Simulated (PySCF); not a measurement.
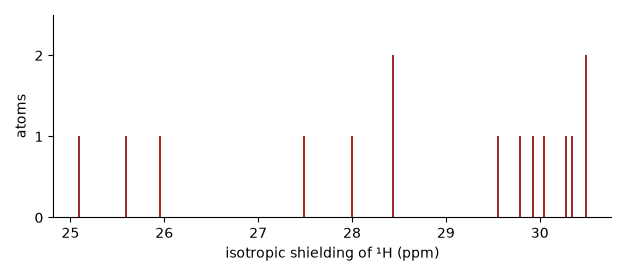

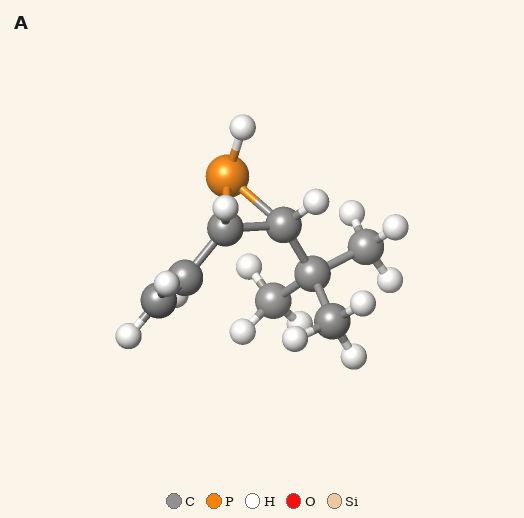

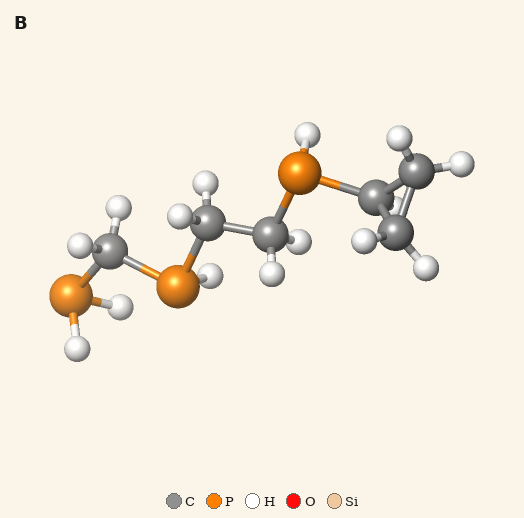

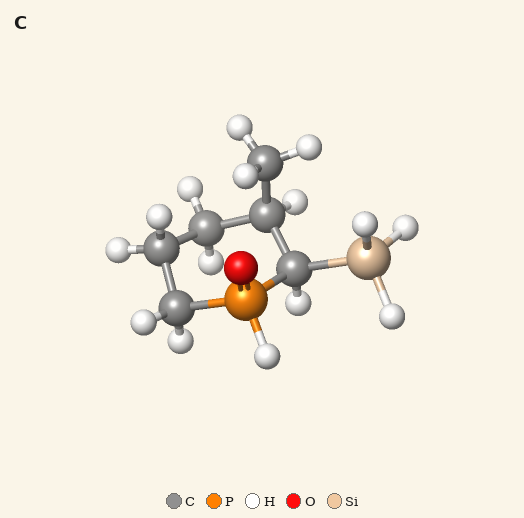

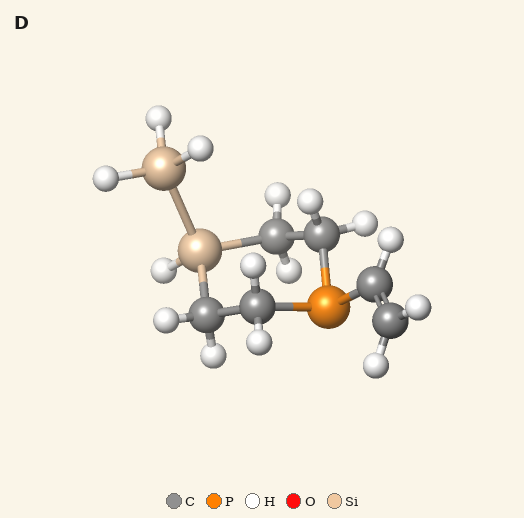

The sticks are computed shieldings of one of the molecules, for one fixed geometry (GFN2-xTB) with near-equal lines merged to their mean. Low shielding means a high chemical shift. Method: GIAO PBE0/pcSseg-1 NMR shielding, non-relativistic, gas phase (PySCF 2.14.0).

**Which molecule gives this pattern?**

D, `C=CP1CC[SiH]([SiH3])CC1`. Its 15 H atoms give lines at 25.09, 25.60, 25.95, 27.49, 28.00, 28.43 (2 atoms), 29.55, 29.79, 29.93, 30.04, 30.28, 30.35, 30.49 (2 atoms) ppm.

The geometry is semi-empirical. Around P, Si such bond lengths and angles can be off by a tenth of an ångström or more and by several degrees, and values that hang on the shape move with them.

Run times: 4 timed runs behind this (PBE0/pcSseg-1 NMR shielding; inputs of 24 atoms) needed 2.6 to 3.4 min of wall time each, on one thread (processor not recorded).
